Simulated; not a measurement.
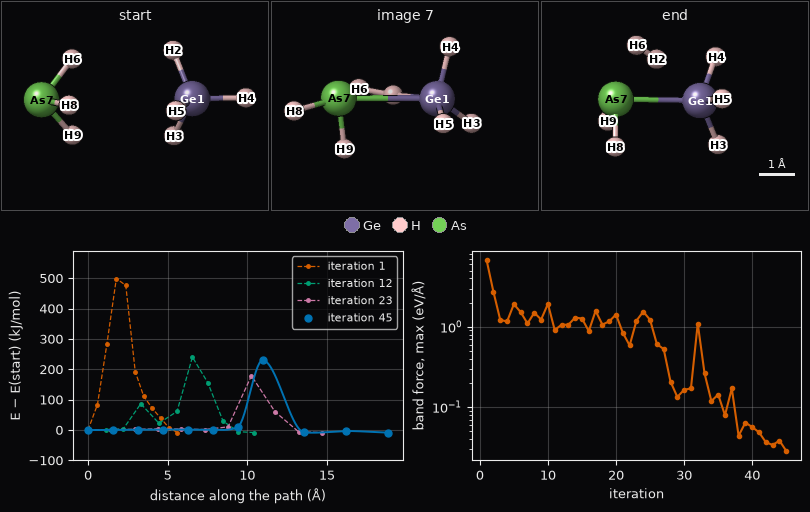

A nudged-elastic-band calculation for GeAsH$_{7}$, made up of GeH4 and AsH3. Images are numbered from 0 (start) to 10 (end). The plot follows the band through its iterations. The picture is a ball-and-stick view, seen face on.

Theory: RKS PBE0-D4/def2-SVP. Set-up: 9 movable images; climbing image; force threshold 0.03 eV/Å; iteration limit 60; starting path through a guess of the saddle point.

> How did the profile develop, and is the result final?

The run is converged, with reservations. The band converged in 45 iterations. The largest component of the band force went from 6.7 to 0.028 eV/Å. The climbing image converged on the top of the path. Its vibrational analysis gives one imaginary mode (1198i cm⁻¹), as a transition state must have. The first iteration put the highest image at 499.1 kJ/mol. The highest point, image 7, lies 230.0 kJ/mol above the start and 238.2 kJ/mol above the end; the end is at −8.3 kJ/mol relative to the start.

Limits of the set-up: the start holds two separate molecules, 2.9 Å apart at their closest, whose relative position is a soft coordinate.

The run took 17 min on 2 threads of Arm Neoverse V1, with other jobs on the host, peak memory 0.24 GiB.
